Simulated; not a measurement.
## Scatterers in a linear W chain

Wanted: T(E), conductance and thermopower of the chain with each of a few defects.

Program: an electronic-structure code. Level of theory: DFT PBE, plane waves, PAW; relaxation of a chain's period, in the first sound run; inputs show where later runs differ. Results are calculated unless marked as measured.

### Step 1. Set-up

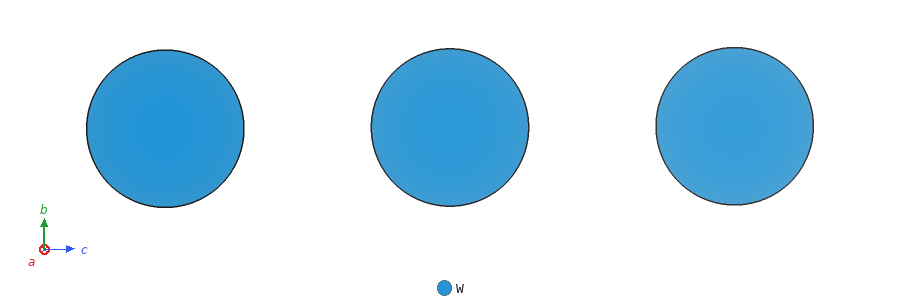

The cell as given, from the side, with the c axis across the page (tungsten blue). 1×1×2 cells are drawn. Some periodic images of atoms are drawn too.

The cell holds 1 atom: 1 W. Cell: a = 7.500 Å, b = 7.500 Å, c = 3.013 Å, α = 90.0°, β = 90.0°, γ = 90.0°. Vacuum lies along a and b. The structure's axis is c.

### Step 2. The relaxed wire

Band widths follow the bond lengths, so the chain is relaxed first. The atoms and the third cell vector are free; the box across stays fixed as vacuum. Moments are seeded so that a magnetic state can form if it lies lower. A Fermi-Dirac smearing is set since the result may be a metal. The pressure printed is a third of the stress's trace over the whole box, vacuum included; only the stress along the axis is relaxed.

Contents of input.yaml:

```yaml
crystal:
  lattice:
    - [7.5, 0.0, 0.0]
    - [0.0, 7.5, 0.0]
    - [0.0, 0.0, 3.0132]
  atoms:
    - { symbol: W, position: [0.5, 0.5, 0.0], spin: 2.0 }
magnetization:
  spin_polarized: true
kpoints:
  mp_grid: { grid: [1, 1, 27] }
scf:
  occupations: { method: fermi_dirac, width: 0.05 }
hamiltonian:
  xc: pbe
relax:
  cell: { fix: [a, b, alpha, beta, gamma] }
  max_steps: 60
```

Command:

```console
$ dft run input.yaml --threads 4 --pin off --max-ram 8192MiB --backend cpu --events-out ev --progress --plain --runs-dir out
```

Numbers of over 12 decimals in the logs are rounded to 6 here.

What it wrote:

```text
Engine: dft, aarch64-unknown-linux-gnu
Pseudopotentials: kind: paw
Pseudopotential: W, paw, valence charge 14, recommended cutoff 420 eV (normal), W.paw
Functional definition: PBE
  parameter kappa = 0.804
  parameter beta = 0.066725
  exchange = pbe_x(kappa = kappa, mu = beta*pi^2/3)
  correlation = pbe_c(beta = beta)
Crystal: 1 atoms, lattice volume = 169.493 Å³
Basis set: ecut = 420 eV, 3323 PW (Γ), exchange–correlation on 108×108×48 points (8 copies of the dense FFT grid, shifted against one another)
Bands: 12, of which v1, the nominal top of the filled ones, is band 7 counted from 1 (6 counted from 0)
Symmetry: 16 space group operations
Space group: P4/mmm (ITA 123), of the structure as read, at distance tolerance 5.5e-5 Å
Magnetic group: BNS 123.339 (UNI 999), of the structure as read, at distance tolerance 5.5e-5 Å
k-points: 14 of 27
Non-local potential: W, projectors of the file, l = 0: 3, l = 1: 2, l = 2: 2, l = 3: 1
PAW form: soft (Blöchl's): semilocal exchange-correlation on the pseudo side does not see the compensation charge
PAW one-centre angular grid: W, 590 points (default); XC on 64 Gauss nodes
Initial density: superposition of atomic densities (neutral atoms: chi_scale 0, normalization atom)
Starting moments: Σ|m| = 2 μB on 1 of 1 site
Initial wavefunctions: pseudopotential atomic-orbital guess
Functional: x = pbe(κ = 0.804, μ = 0.219515), c = pbe(β = 0.066725)
iter 1 solved again at ethr=2.50e-3 eV; its pass at ethr=3.10e-3 eV (dr2=3.50e-1 eV) is discarded
SCF iter   1: F=—  HF=-10377.407496 eV  |F-HF|=—  |Δ(HF+E_count)|=         —  Δρ=1.26e-2 (↑5.89e-3 ↓1.26e-2)  dr2=3.57e-1  dr2_m=1.05e-1  M=2.446 μB ∫|m|=2.446 μB  β_m=0.30  ethr=2.50e-3  ⟨swp⟩=1.0  Hψ=2381  notcnv=0
Mixer restart at iter 1: flushing history
preconditioner: auto → LDOS  [metal: Δε(μ)=0.050 eV  Ē_g=3.305 eV  σ=0.050 eV  W_gap=0.24  n_scr=12 (ndim 8)  ℏωp=7.0 eV  f_vac=0.606  D(μ)=5.45/eV (n_scr^D=42)]
spin=Collinear: LDOS preconditioning applied to the charge; magnetization (m = ρ↑ − ρ↓) channel mixes plain (no charge-response kernel on spin).
SCF iter   2: F=—  HF=-10377.445741 eV  |F-HF|=—  |Δ(HF+E_count)|=   3.82e-2  Δρ=9.43e-3 (↑6.07e-3 ↓9.43e-3)  dr2=1.58e-1  dr2_m=7.77e-2  M=2.594 μB ∫|m|=2.594 μB  β_m=0.64  ethr=2.50e-3  ⟨swp⟩=1.5  Hψ=370  notcnv=0
SCF iter   3: F=—  HF=-10377.892143 eV  |F-HF|=—  |Δ(HF+E_count)|=         —  Δρ=1.53e-2 (↑1.53e-2 ↓1.29e-2)  dr2=1.03e-1  dr2_m=2.78e-1  M=4.028 μB ∫|m|=4.028 μB  β_m=1.00  ethr=1.13e-3  ⟨swp⟩=3.0  Hψ=705  notcnv=0
Mixer restart at iter 3: flushing history
SCF iter   4: F=—  HF=-10377.936932 eV  |F-HF|=—  |Δ(HF+E_count)|=   4.48e-2  Δρ=2.97e-3 (↑2.97e-3 ↓2.20e-3)  dr2=2.26e-2  dr2_m=5.29e-3  M=4.263 μB ∫|m|=4.263 μB  β_m=0.64  ethr=3.57e-4  ⟨swp⟩=2.8  Hψ=809  notcnv=0  defer=8
SCF iter   5: F=—  HF=-10377.939987 eV  |F-HF|=—  |Δ(HF+E_count)|=   3.05e-3  Δρ=1.92e-3 (↑1.70e-3 ↓1.92e-3)  dr2=8.67e-4  dr2_m=4.78e-3  M=4.363 μB ∫|m|=4.363 μB  β_m=0.75  ethr=1.61e-4  ⟨swp⟩=2.4  Hψ=721  notcnv=0  defer=10
SCF iter   6: F=—  HF=-10377.944467 eV  |F-HF|=—  |Δ(HF+E_count)|=   4.48e-3  Δρ=8.91e-4 (↑8.17e-4 ↓8.91e-4)  dr2=1.35e-4  dr2_m=1.08e-3  M=4.403 μB ∫|m|=4.403 μB  β_m=0.88  ethr=6.19e-6  ⟨swp⟩=2.1  Hψ=623  notcnv=0  defer=11
SCF iter   7: F=—  HF=-10377.946323 eV  |F-HF|=—  |Δ(HF+E_count)|=   1.86e-3  Δρ=4.95e-4 (↑4.95e-4 ↓4.48e-4)  dr2=2.50e-5  dr2_m=3.40e-4  M=4.458 μB ∫|m|=4.458 μB  β_m=0.94  ethr=9.64e-7  ⟨swp⟩=2.4  Hψ=641  notcnv=0  defer=11
SCF iter   8: F=—  HF=-10377.946751 eV  |F-HF|=—  |Δ(HF+E_count)|=   4.28e-4  Δρ=3.87e-4 (↑3.87e-4 ↓3.44e-4)  dr2=2.39e-5  dr2_m=2.04e-4  M=4.501 μB ∫|m|=4.501 μB  β_m=0.55  ethr=1.79e-7  ⟨swp⟩=2.3  Hψ=621  notcnv=0  defer=11
SCF iter   9: F=-10377.947163 eV  HF=-10377.947152 eV  |F-HF|=1.10e-5  |Δ(HF+E_count)|=   4.02e-4  Δρ=1.37e-4 (↑1.37e-4 ↓1.13e-4)  dr2=1.58e-5  dr2_m=1.88e-5  M=4.587 μB ∫|m|=4.587 μB  β_m=0.85  ethr=1.71e-7  ⟨swp⟩=3.5  Hψ=777  notcnv=0  defer=11
SCF iter  10: F=-10377.947187 eV  HF=-10377.947178 eV  |F-HF|=8.94e-6  |Δ(HF+E_count)|=   2.58e-5  Δρ=4.91e-5 (↑4.91e-5 ↓4.72e-5)  dr2=7.49e-7  dr2_m=3.34e-6  M=4.596 μB ∫|m|=4.596 μB  β_m=0.92  ethr=1.13e-7  ⟨swp⟩=2.4  Hψ=612  notcnv=0  defer=11
SCF iter  11: F=-10377.947192 eV  HF=-10377.947192 eV  |F-HF|=1.70e-7  |Δ(HF+E_count)|=   1.39e-5  Δρ=3.27e-5 (↑3.27e-5 ↓2.74e-5)  dr2=1.44e-7  dr2_m=1.38e-6  M=4.609 μB ∫|m|=4.609 μB  β_m=0.96  ethr=5.35e-9  ⟨swp⟩=3.5  Hψ=718  notcnv=0  defer=11
SCF iter  12: F=-10377.947193 eV  HF=-10377.947193 eV  |F-HF|=2.48e-8  |Δ(HF+E_count)|=   9.47e-7  Δρ=8.69e-6 (↑8.69e-6 ↓7.62e-6)  dr2=1.59e-8  dr2_m=1.01e-7  M=4.604 μB ∫|m|=4.604 μB  β_m=0.91  ethr=1.03e-9  ⟨swp⟩=3.4  Hψ=698  notcnv=0  defer=11
SCF iter  13: F=-10377.947193 eV  HF=-10377.947193 eV  |F-HF|=1.18e-9  |Δ(HF+E_count)|=   6.08e-8  Δρ=2.17e-6 (↑2.17e-6 ↓2.02e-6)  dr2=1.25e-9  dr2_m=6.59e-9  M=4.605 μB ∫|m|=4.605 μB  β_m=0.96  ethr=1.13e-10  ⟨swp⟩=2.3  Hψ=557  notcnv=0  defer=11
SCF iter  14: F=-10377.947193 eV  HF=-10377.947193 eV  |F-HF|=2.51e-10  |Δ(HF+E_count)|=   4.50e-9  Δρ=4.01e-7 (↑4.01e-7 ↓3.53e-7)  dr2=7.69e-11  dr2_m=2.05e-10  M=4.605 μB ∫|m|=4.605 μB  ethr=8.91e-12  ⟨swp⟩=1.1  Hψ=1011  notcnv=0
at 1 of the mixer's solves, the last at iteration 8, it left a direction of its history that read negative out of its fit and stepped the other way along it
SCF 1 converged in 14 iterations: F = -10377.947193 eV  dr2 = 7.69e-11
  greatest PAW one-centre occupation: 1.000 electrons in one spin orbital (limit 2), on the W atom at site 0 (counted from 0), in its partial waves of l = 0
relax step   1: F+E_penalty+E_count = -10377.94719322 eV  Δ(F+E_penalty+E_count) = +0.000e0 eV  max|allowed force component| = 0.000e0 eV/Å  Δτ_max = 0.0000 Å  P = -1.013 GPa  Ω = 169.493 Å³  fix = [a, b, alpha, beta, gamma]  reactions: a -0.145, b -0.145 GPa  (14 SCF iters, dr2 threshold 1.00e-7 eV, accepted)
Crystal: 1 atoms, lattice volume = 161.673 Å³
Basis set: ecut = 420 eV, 3145 PW (Γ), exchange–correlation on 108×108×48 points (8 copies of the dense FFT grid, shifted against one another)
Initial density: handed on by an earlier stage of this run
Starting moments: Σ|m| = 2 μB on 1 of 1 site; this step starts from the density that it was given
Initial wavefunctions: those handed on with the density
iter 1 solved again at ethr=5.91e-5 eV; its pass at ethr=3.10e-3 eV (dr2=8.27e-3 eV) is discarded
[...]
SCF iter  10: F=-10378.365919 eV  HF=-10378.365919 eV  |F-HF|=1.27e-10  |Δ(HF+E_count)|=   3.55e-8  Δρ=1.22e-6 (↑1.22e-6 ↓5.86e-7)  dr2=1.27e-9  dr2_m=9.10e-10  M=2.985 μB ∫|m|=2.985 μB  ethr=1.38e-10  ⟨swp⟩=2.1  Hψ=1074  notcnv=0
SCF 3 converged in 10 iterations: F = -10378.365919 eV  dr2 = 1.27e-9
relax step   3: F+E_penalty+E_count = -10378.36591851 eV  Δ(F+E_penalty+E_count) = -2.359e-1 eV  max|allowed force component| = 0.000e0 eV/Å  Δτ_max = 0.0000 Å  P = -1.788 GPa  Ω = 153.410 Å³  energy of the carried Pulay correction = +5.304e-4 eV  fix = [a, b, alpha, beta, gamma]  reactions: a -0.169, b -0.169 GPa  (10 SCF iters, dr2 threshold 1.00e-7 eV, accepted)
[...]
relax step   4: F+E_penalty+E_count = -10378.67958163 eV  Δ(F+E_penalty+E_count) = -3.137e-1 eV  max|allowed force component| = 0.000e0 eV/Å  Δτ_max = 0.0000 Å  P = -2.135 GPa  Ω = 145.147 Å³  energy of the carried Pulay correction = +8.392e-4 eV  fix = [a, b, alpha, beta, gamma]  reactions: a -0.220, b -0.220 GPa  (9 SCF iters, dr2 threshold 1.00e-7 eV, accepted)
[...]
relax step   5: F+E_penalty+E_count = -10378.96081451 eV  Δ(F+E_penalty+E_count) = -2.812e-1 eV  max|allowed force component| = 0.000e0 eV/Å  Δτ_max = 0.0000 Å  P = -2.225 GPa  Ω = 136.885 Å³  energy of the carried Pulay correction = +1.178e-3 eV  fix = [a, b, alpha, beta, gamma]  reactions: a -0.232, b -0.232 GPa  (30 SCF iters, dr2 threshold 1.00e-7 eV, accepted)
[...]
relax step   6: F+E_penalty+E_count = -10379.12413765 eV  Δ(F+E_penalty+E_count) = -1.633e-1 eV  max|allowed force component| = 0.000e0 eV/Å  Δτ_max = 0.0000 Å  P = -0.059 GPa  Ω = 128.622 Å³  energy of the carried Pulay correction = +1.551e-3 eV  fix = [a, b, alpha, beta, gamma]  reactions: a -0.231, b -0.231 GPa  (11 SCF iters, dr2 threshold 1.00e-7 eV, accepted)
[...]
relax step   7: F+E_penalty+E_count = -10379.12440007 eV  Δ(F+E_penalty+E_count) = -2.624e-4 eV  max|allowed force component| = 0.000e0 eV/Å  Δτ_max = 0.0000 Å  P = -0.166 GPa  Ω = 128.984 Å³  energy of the carried Pulay correction = +1.534e-3 eV  fix = [a, b, alpha, beta, gamma]  reactions: a -0.231, b -0.231 GPa  (11 SCF iters, dr2 threshold 1.00e-7 eV, accepted)
Basis set: ecut = 420 eV, 2511 PW (Γ), exchange–correlation on 108×108×32 points (8 copies of the dense FFT grid, shifted against one another)
Initial wavefunctions: pseudopotential atomic-orbital guess (no wavefunctions were taken with the density)
iter 1 solved again at ethr=1.04e-7 eV; its pass at ethr=3.10e-3 eV (dr2=1.46e-5 eV) is discarded
SCF iter   1: F=—  HF=-10379.123826 eV  |F-HF|=—  |Δ(HF+E_count)|=         —  Δρ=5.56e-5 (↑5.56e-5 ↓5.56e-5)  dr2=2.25e-6  dr2_m=8.28e-12  M=0.000 μB ∫|m|=0.000 μB  β_m=0.65  ethr=1.04e-7  ⟨swp⟩=3.6  Hψ=3085  notcnv=0
preconditioner: auto → LDOS  [metal: Δε(μ)=0.063 eV  Ē_g=5.235 eV  σ=0.050 eV  W_gap=0.30  n_scr=8 (ndim 8)  ℏωp=8.0 eV  f_vac=0.625  D(μ)=2.96/eV (n_scr^D=20)]
spin=Collinear: LDOS preconditioning applied to the charge; magnetization (m = ρ↑ − ρ↓) channel mixes plain (no charge-response kernel on spin).
SCF iter   2: F=—  HF=-10379.123827 eV  |F-HF|=—  |Δ(HF+E_count)|=   8.96e-7  Δρ=2.00e-5 (↑2.00e-5 ↓1.99e-5)  dr2=3.33e-7  dr2_m=2.68e-12  M=0.000 μB ∫|m|=0.000 μB  β_m=0.61  ethr=1.61e-8  ⟨swp⟩=2.0  Hψ=536  notcnv=0
SCF iter   3: F=—  HF=-10379.123828 eV  |F-HF|=—  |Δ(HF+E_count)|=   2.80e-7  Δρ=3.57e-6 (↑3.57e-6 ↓3.55e-6)  dr2=1.75e-8  dr2_m=7.66e-13  M=0.000 μB ∫|m|=0.000 μB  β_m=0.72  ethr=2.38e-9  ⟨swp⟩=2.6  Hψ=541  notcnv=0
SCF iter   4: F=—  HF=-10379.123828 eV  |F-HF|=—  |Δ(HF+E_count)|=   9.78e-8  Δρ=9.56e-7 (↑9.52e-7 ↓9.56e-7)  dr2=1.92e-9  dr2_m=2.63e-13  M=0.000 μB ∫|m|=0.000 μB  β_m=0.81  ethr=1.25e-10  ⟨swp⟩=2.0  Hψ=424  notcnv=0
SCF iter   5: F=—  HF=-10379.123828 eV  |F-HF|=—  |Δ(HF+E_count)|=   4.35e-9  Δρ=2.81e-7 (↑2.80e-7 ↓2.81e-7)  dr2=2.47e-10  dr2_m=8.36e-14  M=0.000 μB ∫|m|=0.000 μB  β_m=0.84  ethr=1.37e-11  ⟨swp⟩=2.1  Hψ=447  notcnv=0
SCF iter   6: F=—  HF=-10379.123828 eV  |F-HF|=—  |Δ(HF+E_count)|=   8.00e-9  Δρ=8.83e-8 (↑8.64e-8 ↓8.83e-8)  dr2=1.07e-11  dr2_m=3.71e-14  M=0.000 μB ∫|m|=0.000 μB  β_m=0.86  ethr=1.76e-12  ⟨swp⟩=2.0  Hψ=426  notcnv=0
SCF iter   7: F=-10379.123828 eV  HF=-10379.123828 eV  |F-HF|=1.09e-11  |Δ(HF+E_count)|=  8.19e-11  Δρ=2.37e-8 (↑2.37e-8 ↓2.37e-8)  dr2=5.96e-13  dr2_m=5.35e-15  M=0.000 μB ∫|m|=0.000 μB  ethr=1.00e-12  ⟨swp⟩=4.2  Hψ=1291  notcnv=0
the starting moments were not kept: the SCF closed with an absolute magnetisation of 1.5e-6 μB, where they sum to 2 μB in size (1 site). That is at most 0.1 of that sum. Measured as dr2_m measures the in/out step, that magnetisation stands 5.2e-13 eV from none, at or under the dr2_threshold of 1.0e-11 eV: it is no larger than a step whose dr2_m would equal this threshold.
SCF 8 converged in 7 iterations: F = -10379.123828 eV  dr2 = 5.96e-13
relax step   8: F+E_penalty+E_count = -10379.12382760 eV  Δ(F+E_penalty+E_count) = +5.725e-4 eV  max|allowed force component| = 0.000e0 eV/Å  Δτ_max = 0.0000 Å  P = -0.170 GPa  Ω = 128.984 Å³  fix = [a, b, alpha, beta, gamma]  reactions: a -0.234, b -0.234 GPa  stress off target by 4.33e-2 GPa on what of the cell is left free  SCF on the basis re-selected at this cell (its energy is not comparable with the rows above)  (7 SCF iters)
basis re-selected at this cell: Δ(F+E_penalty+E_count) = +5.725e-4 eV, ΔP = -0.004 GPa vs the last step (what re-selecting the basis moved, of the pressure what is left beyond the Pulay correction that the steps carried, after the strain that the cell walked since its last selection, with what the two solves' SCF thresholds leave and, on support functions, any second-order correction that the steps lacked; it is no measure of the basis error at this ecutwfc). The dense FFT grid was sized anew with the basis: this SCF ran on 54×54×16 points, the steps before it on 54×54×24, so part of this shift can come from that change (see relax.cell in the input reference). [rest of the remark cut]
SCF converged after 7 iterations
Magnetization: 0.0000 μB (7.0000 up, 7.0000 down)
Absolute magnetization: 0.0000 μB (∫|ρ↑−ρ↓|, with the PAW one-centre terms)
Spin contamination: 0.0000 ħ² per cell (⟨S²⟩ above its minimum at these occupations)
Per-site moments (μB) at R_I (Å): [(8.465123535009147e-7, 0.945882)]
Free energy (F): -10379.123828 eV
Harris-Foulkes:  -10379.123828 eV  (|F-HF|=1.09e-11)
Internal energy: -10379.100189 eV  (E = F + TS)
E sigma→0 (E₀):  -10379.112008 eV
Entropy (-TS):   -0.023638 eV (-23.638 meV/atom)
Fermi energy:    -1.338717 eV
--- Per-component energies (eV) ---
  E_band       = -403.685229
  E_kinetic    = 445.741416
  E_local      = -2919.809226  (includes V_loc(G=0)·N_el)
  E_nonlocal   = 6.672471
  E_hartree    = 1210.700819
  E_xc         = -261.468049
  E_vxc        = -231.490145  (∫ρ·V_xc dr)
  E_paw        = -8563.764540  (= ΣΔE_a)
  E_vpaw       = -126.201320  (= ΣTr[D̂ρ^β])
  E_aug_tail   = -0.000061  (compensation charges beyond the density's cutoff)
  E_ewald      = -297.173018
  E_smearing   = -0.023638  (= −TS)
  E_closure    = 0.000000  (closes the sum)
  Σ components = -10379.123828   (vs F -10379.123828, Δ=0.00e0)
--- Forces (eV/Å), atoms counted from 1 ---
  atom   1  W      0.00000000     0.00000000     0.00000000
  max |Σ_I F_I| component: 1.01e-28 eV/Å
--- Stress (GPa, compression-positive) ---
       -0.233798       0.000000       0.000000
        0.000000      -0.233798       0.000000
        0.000000       0.000000      -0.043330
  P = ⅓ Tr σ = -0.1703 GPa (-1.703 kbar)
--- Relaxed structure (7 steps of the walk, 7 accepted, 1 SCFs on fresh bases) ---
  F+E_penalty+E_count = -10379.12382760 eV   max|allowed force component| = 0.000e0 eV/Å   (the final SCF, on the basis selected at the relaxed cell)
  cell:  # Å, volume = 128.9839 Å³
    - [7.5, 0.0, 0.0]
    - [0.0, 7.5, 0.0]
    - [0.0, 0.0, 2.293047]
  atoms:
    - { symbol: W, position: [0.5, 0.5, 0.0] }
```

Elapsed: 11 s, on 4 threads of Arm Neoverse V2, shared host; peak memory 0.43 GiB; 39 s of CPU time.

Step by step:

```
step  energy less that of the first step (eV)  largest force component (eV/Å)  pressure (GPa)  volume (Å³)
   1                                   0.0000                          0.0000           -1.01       169.49
   2                                  -0.1828                          0.0000           -1.52       161.67
   3                                  -0.4187                          0.0000           -1.79       153.41
   4                                  -0.7324                          0.0000           -2.14       145.15
   5                                  -1.0136                          0.0000           -2.22       136.88
   6                                  -1.1769                          0.0000           -0.06       128.62
   7                                  -1.1772                          0.0000           -0.17       128.98
  8*                                  -1.1766                          0.0000           -0.17       128.98
```

Relaxation steps marked * repeat the geometry before them on a plane-wave basis chosen anew for their cell, so energy and pressure can jump there.

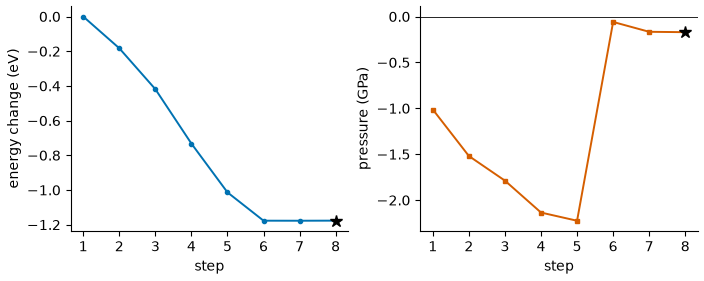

Energy and pressure along the relaxation. Stars mark steps on a basis chosen anew.

```
cell as run  before  after   change
      c (Å)   3.013  2.293  -23.9 %
```

The relaxed structure:

```cif
data_structure
_symmetry_space_group_name_H-M 'P 1'
_symmetry_Int_Tables_number 1
_cell_length_a 7.5000
_cell_length_b 7.5000
_cell_length_c 2.2930
_cell_angle_alpha 90.000
_cell_angle_beta 90.000
_cell_angle_gamma 90.000
_cell_volume 128.98
loop_
_atom_site_label
_atom_site_type_symbol
_atom_site_fract_x
_atom_site_fract_y
_atom_site_fract_z
_atom_site_occupancy
W1 W 0.50000 0.50000 0.00000 1
```

Numbers from this step:

| Quantity | Value |
| --- | --- |
| energy at zero smearing | -10379.1120 eV |
| cell length along the wire | 2.293 Å |

The cell's length comes to 2.293 Å with no moment. That is -24 % against the start, more than a small adjustment.

The cell shrank by 23.9 % in its periodic edges.

(Continued in part 2 of 5.)

[Logs are printed without paths, hosts, clocks, repeated set-up lines and the standing remarks that a program may print on its own settings, such as how far it seeks lower states.]

[Hosts, paths, dates, database ids (printed as entryN), source tags and the programs' standing remarks are cut or masked in the printed files.]
